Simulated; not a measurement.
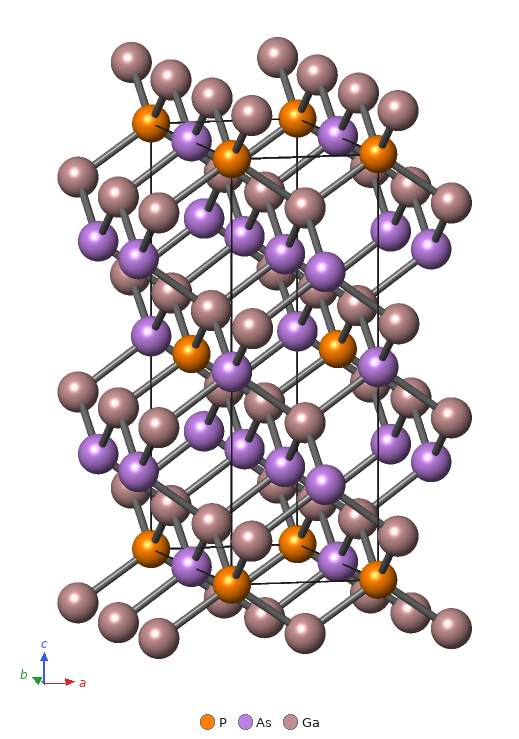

Crystal structure, ball-and-stick style, seen slightly off an axis. Lines trace the edges of the conventional unit cell. Bonded neighbours in the next cells are drawn too.

Ga4As3P, space group Amm2 (No. 38), a = 3.97 Å, b = 7.94 Å, c = 11.22 Å, α = 90.00°, β = 90.00°, γ = 90.00°.

Theory: difference of finished runs, DFT, r2SCAN, plane waves, PAW. Numerical settings: wavefunction cutoff 500 eV.

**Predict the gap.**

A semiconductor at this level, with a gap of 1.23 eV.

The initial geometry was a structure type filled with these elements by a generator (whether the compound takes this form wasn't checked). Earlier steps of the study, as a rule a relaxation of our own, may have changed the cell and positions, so they can lie some per cent off the listed ones. The program was used for an electronic-structure calculation on it.
